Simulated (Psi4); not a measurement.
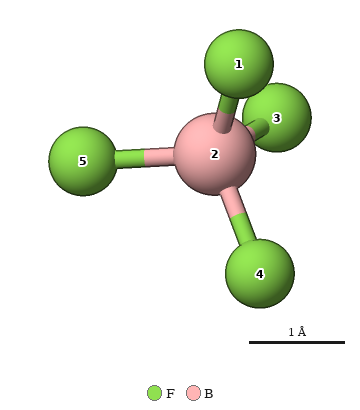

The starting structure (ball-and-stick view, seen at a tilt; atoms are numbered from 1 in the order of the input).

Run report: BF4 (charge −1), molecular dynamics (part 1 of 2)

System: BF4, charge −1.
Method: wB97X-D/cc-pVTZ, RKS (Psi4 1.11).

The geometry comes from this level: PBE0-D4/def2-TZVPD.

## Output
```
gradient() will perform analytic gradient computation.

   => Loading Basis Set <=

    Name: CC-PVTZ
    Role: ORBITAL
    Keyword: BASIS

   => WB97X-D: Empirical Dispersion <=

    Chai and Head-Gordon Dispersion Correction

        s6 =       1.000000

         ---------------------------------------------------------
                                   SCF
                              RKS Reference
                        1 Threads,   1525 MiB Core
         ---------------------------------------------------------

  ==> Geometry <==

    Molecular point group: c1
    Full point group: C1

    Geometry (in Angstrom), charge = -1, multiplicity = 1:

       Center              X                  Y                   Z               Mass
    ------------   -----------------  -----------------  -----------------  -----------------
         F           -0.035673538037    -0.035419393571     1.402305610660    18.998403162730
         B            0.047865887590     0.018170041099     0.009901276689    11.009305360000
         F            0.929170922923    -0.929607520637    -0.449544595135    18.998403162730
         F           -1.306457582305    -0.272971468805    -0.510366199083    18.998403162730
         F            0.385222593985     1.227469101728    -0.448132465948    18.998403162730

  Running in c1 symmetry.

  Rotational constants: A =      0.17526  B =      0.17163  C =      0.16546 [cm^-1]
  Rotational constants: A =   5254.01554  B =   5145.34482  C =   4960.25888 [MHz]
  Nuclear repulsion =  181.155852888960368

  Charge       = -1
  Multiplicity = 1
  Electrons    = 42
  Nalpha       = 21
  Nbeta        = 21

  ==> Algorithm <==

  SCF Algorithm Type is DF.
  DIIS enabled.
  MOM disabled.
  Fractional occupation disabled.
  Guess Type is SAD.
  Energy threshold   = 1.00e-08
  Density threshold  = 1.00e-08
  Integral threshold = 1.00e-12

  ==> Primary Basis <==

  Basis Set: CC-PVTZ
    Blend: CC-PVTZ
    Number of shells: 50
    Number of basis functions: 150
    Number of Cartesian functions: 175
    Spherical Harmonics?: true
    Max angular momentum: 3

  ==> DFT Potential <==

   => LibXC <=

    Version 7.1.2

   => Composite Functional: WB97X-D <=

    wB97X-D Hyb-GGA Exchange-Correlation Functional

    Deriv               =              1
    GGA                 =           TRUE
    Meta                =          FALSE

    Exchange Hybrid     =           TRUE
    MP2 Hybrid          =          FALSE

   => Exchange-Correlation Functionals <=

    1.0000   wB97X-D range-separated functional

   => Exact (HF) Exchange <=

    0.7780            HF,LR [omega = 0.2000]
    0.2220               HF

   => LibXC Density Thresholds  <==

    XC_HYB_GGA_XC_WB97X_D:  1.00E-14

   => Molecular Quadrature <=

    Radial Scheme          =       TREUTLER
    Pruning Scheme         =           NONE
    Nuclear Scheme         =       TREUTLER

    Blocking Scheme        =         OCTREE
    BS radius alpha        =              1
    Pruning alpha          =              1
    Radial Points          =             75
    Spherical Points       =            302
    Total Points           =         109556
    Total Blocks           =            890
    Max Points             =            256
    Max Functions          =            150
    Weights Tolerance      =       1.00E-15

   => Loading Basis Set <=

    Name: (CC-PVTZ AUX)
    Role: JKFIT
    Keyword: DF_BASIS_SCF

  ==> Integral Setup <==

  DFHelper Memory: AOs need 0.204 GiB; user supplied 0.765 GiB.
  SCF_SUBTYPE=INCORE selected. In-core MEM_DF algorithm will be used.
  Using in-core AOs.

  ==> MemDFJK: Density-Fitted J/K Matrices <==

    J tasked:                   Yes
    K tasked:                   Yes
    wK tasked:                  Yes
    Omega:                2.000E-01
    Memory [MiB]:               782
    Algorithm:                 Core
    Schwarz Cutoff:           1E-12
    Mask sparsity (%):       0.0800
    Fitting Condition:        1E-10

   => Auxiliary Basis Set <=

  Basis Set: (CC-PVTZ AUX)
    Blend: CC-PVTZ-JKFIT
    Number of shells: 125
    Number of basis functions: 395
    Number of Cartesian functions: 480
    Spherical Harmonics?: true
    Max angular momentum: 4

  Cached 100.0% of DFT collocation blocks in 0.353 [GiB].

  Minimum eigenvalue in the overlap matrix is 3.6709385216E-03.
  Reciprocal condition number of the overlap matrix is 7.8385814905E-04.
    Using symmetric orthogonalization.

  ==> Pre-Iterations <==

  SCF Guess: Superposition of Atomic Densities via on-the-fly atomic UHF (no occupation information).

   -------------------------
    Irrep   Nso     Nmo
   -------------------------
     A        150     150
   -------------------------
    Total     150     150
   -------------------------

  ==> Iterations <==

                           Total Energy        Delta E     RMS |[F,P]|

   @DF-RKS iter SAD:  -423.47472473518548   -4.23475e+02   0.00000e+00
   @DF-RKS iter   1:  -424.39380276655430   -9.19078e-01   5.29265e-03 DIIS/ADIIS
   @DF-RKS iter   2:  -424.40603248427470   -1.22297e-02   5.60490e-03 DIIS/ADIIS
   @DF-RKS iter   3:  -424.57235604962335   -1.66324e-01   2.28243e-04 DIIS/ADIIS
   @DF-RKS iter   4:  -424.57265194863731   -2.95899e-04   1.13243e-04 DIIS/ADIIS
   @DF-RKS iter   5:  -424.57271811841031   -6.61698e-05   4.38642e-05 DIIS
   @DF-RKS iter   6:  -424.57272917663130   -1.10582e-05   5.30096e-06 DIIS
   @DF-RKS iter   7:  -424.57272939371660   -2.17085e-07   9.14132e-07 DIIS
   @DF-RKS iter   8:  -424.57272940174101   -8.02441e-09   6.08555e-07 DIIS
   @DF-RKS iter   9:  -424.57272940392596   -2.18495e-09   5.51785e-08 DIIS
   @DF-RKS iter  10:  -424.57272940395484   -2.88765e-11   6.33670e-09 DIIS
  Energy and wave function converged.

  ==> Post-Iterations <==

   Electrons on quadrature grid:
      Ntotal   =   41.9999932484 ; deviation = -6.752e-06

    Orbital Energies [Eh]
    ---------------------

    Doubly Occupied:

       1A    -24.563067     2A    -24.555725     3A    -24.551230
       4A    -24.525475     5A     -6.728556     6A     -1.099832
       7A     -1.051067     8A     -1.039478     9A     -1.005024
      10A     -0.441088    11A     -0.387047    12A     -0.383810
      13A     -0.372255    14A     -0.296697    15A     -0.293609
      16A     -0.273067    17A     -0.269587    18A     -0.258404
      19A     -0.240947    20A     -0.225975    21A     -0.224139

    Virtual:

      22A      0.407426    23A      0.430332    24A      0.432551
      25A      0.433000    26A      0.614424    27A      0.660780
      28A      0.674583    29A      0.742016    30A      0.785848
      31A      0.787380    32A      0.798310    33A      0.944577
      34A      0.959857    35A      1.070073    36A      1.091185
      37A      1.097884    38A      1.102886    39A      1.145545
      40A      1.150871    41A      1.169968    42A      1.181194
      43A      1.182893    44A      1.308180    45A      1.310710
      46A      1.312466    47A      1.518874    48A      1.535120
      49A      1.574000    50A      1.758925    51A      2.000777
      52A      2.003746    53A      2.009865    54A      2.017515
      55A      2.029781    56A      2.045685    57A      2.057794
      58A      2.073115    59A      2.102314    60A      2.117340
      61A      2.128674    62A      2.364904    63A      2.368002
      64A      2.388653    65A      2.418070    66A      2.422639
      67A      2.577478    68A      2.641867    69A      2.653542
      70A      2.686805    71A      2.736397    72A      2.754016
      73A      2.771891    74A      3.206213    75A      3.285121
      76A      3.290902    77A      3.298495    78A      3.305265
      79A      3.324536    80A      3.327688    81A      3.354628
      82A      3.382873    83A      3.413980    84A      3.436621
      85A      3.449711    86A      4.966995    87A      5.006965
      88A      5.011979    89A      5.084573    90A      5.102953
      91A      5.113740    92A      5.142352    93A      5.155063
      94A      5.220150    95A      5.757269    96A      5.809435
      97A      5.828198    98A      7.155576    99A      7.164693
     100A      7.167637   101A      7.173889   102A      7.182432
     103A      7.190417   104A      7.191928   105A      7.195372
     106A      7.197547   107A      7.202092   108A      7.202671
     109A      7.225605   110A      7.226637   111A      7.251642
     112A      7.260339   113A      7.262845   114A      7.358144
     115A      7.395039   116A      7.402934   117A      7.405919
     118A      7.515444   119A      7.528754   120A      7.531331
     121A      7.537249   122A      7.555900   123A      7.717155
     124A      7.718731   125A      7.730961   126A      8.285514
     127A      8.623637   128A      8.629282   129A      8.639792
     130A      8.647211   131A      8.658529   132A      8.823439
     133A      8.830345   134A      8.832226   135A      9.062409
     136A      9.066605   137A      9.075783   138A      9.096258
     139A      9.103685   140A      9.166382   141A      9.178889
     142A      9.199000   143A      9.215674   144A      9.335374
     145A      9.373920   146A      9.812289   147A     11.325080
     148A     11.794512   149A     11.834899   150A     11.950625

    Final Occupation by Irrep:
              A
    DOCC [    21 ]
    NA   [    21 ]
    NB   [    21 ]

  @DF-RKS Final Energy:  -424.57272940395484

   => Energetics <=

    Nuclear Repulsion Energy =            181.1558528889603679
    One-Electron Energy =                -963.4651203089304090
    Two-Electron Energy =                 390.5261057818477752
    DFT Exchange-Correlation Energy =     -32.7890963085367844
    Empirical Dispersion Energy =          -0.0004714572957870
    VV10 Nonlocal Energy =                  0.0000000000000000
    Total Energy =                       -424.5727294039548383

Computation Completed

Properties will be evaluated at   0.000000,   0.000000,   0.000000 [a0]

Properties computed using the SCF density matrix

 Multipole Moments:

 ------------------------------------------------------------------------------------
     Multipole            Electronic (a.u.)      Nuclear  (a.u.)        Total (a.u.)
 ------------------------------------------------------------------------------------

 L = 1.  Multiply by 2.5417464519 to convert [e a0] to [Debye]
 Dipole X            :          0.2578257           -0.0194812            0.2383446
 Dipole Y            :          0.1127917           -0.0073951            0.1053966
 Dipole Z            :          0.0325881           -0.0040298            0.0285583
 Magnitude           :                                                    0.2621682

 ------------------------------------------------------------------------------------

	total time  =          7 seconds =       0.12 minutes

         ------------------------------------------------------------
                                   SCF GRAD
         ------------------------------------------------------------

  ==> Geometry <==

    Molecular point group: c1
    Full point group: C1

    Geometry (in Angstrom), charge = -1, multiplicity = 1:

       Center              X                  Y                   Z               Mass
    ------------   -----------------  -----------------  -----------------  -----------------
         F           -0.035673538037    -0.035419393571     1.402305610660    18.998403162730
         B            0.047865887590     0.018170041099     0.009901276689    11.009305360000
         F            0.929170922923    -0.929607520637    -0.449544595135    18.998403162730
         F           -1.306457582305    -0.272971468805    -0.510366199083    18.998403162730
         F            0.385222593985     1.227469101728    -0.448132465948    18.998403162730

  Nuclear repulsion =  181.155852888960368

  ==> Basis Set <==

  Basis Set: CC-PVTZ
    Blend: CC-PVTZ
    Number of shells: 50
    Number of basis functions: 150
    Number of Cartesian functions: 175
    Spherical Harmonics?: true
    Max angular momentum: 3

  ==> DFJKGrad: Density-Fitted SCF Gradients <==

    Gradient:                    1
    J tasked:                  Yes
    K tasked:                  Yes
    wK tasked:                 Yes
    Omega:               2.000E-01
    Integrals threads:           1
    Memory [MiB]:             1144
    Schwarz Cutoff:          1E-12
    Fitting Condition:       1E-10

   => Auxiliary Basis Set <=

  Basis Set: (CC-PVTZ AUX)
    Blend: CC-PVTZ-JKFIT
    Number of shells: 125
    Number of basis functions: 395
    Number of Cartesian functions: 480
    Spherical Harmonics?: true
    Max angular momentum: 4

  ==> DFT Potential <==

   => LibXC <=

    Version 7.1.2

   => Composite Functional: WB97X-D <=

    wB97X-D Hyb-GGA Exchange-Correlation Functional

    Deriv               =              1
    GGA                 =           TRUE
    Meta                =          FALSE

    Exchange Hybrid     =           TRUE
    MP2 Hybrid          =          FALSE

   => Exchange-Correlation Functionals <=

    1.0000   wB97X-D range-separated functional

   => Exact (HF) Exchange <=

    0.7780            HF,LR [omega = 0.2000]
    0.2220               HF

   => LibXC Density Thresholds  <==

    XC_HYB_GGA_XC_WB97X_D:  1.00E-14

   => Molecular Quadrature <=

    Radial Scheme          =       TREUTLER
    Pruning Scheme         =           NONE
    Nuclear Scheme         =       TREUTLER

    Blocking Scheme        =         OCTREE
    BS radius alpha        =              1
    Pruning alpha          =              1
    Radial Points          =             75
    Spherical Points       =            302
    Total Points           =         109556
    Total Blocks           =            890
    Max Points             =            256
    Max Functions          =            150
    Weights Tolerance      =       1.00E-15

  -Total Gradient:
     Atom            X                  Y                   Z
    ------   -----------------  -----------------  -----------------
       1       -0.002830855211    -0.002604242501    -0.007260421509
       2        0.046258654681     0.028205229063    -0.001147610785
       3       -0.011513416674     0.015628245351     0.005285191499
       4       -0.017974388522     0.000465745862    -0.006436897882
       5       -0.013980329567    -0.041389715246     0.009076729114

	total time  =          4 seconds =       0.07 minutes
```

Timing: the Psi4 run behind this (5 atoms in its input) took 5.3 min of wall time on one thread of Intel Xeon Platinum 8488C (Sapphire Rapids). The host was shared, so the time is rough.
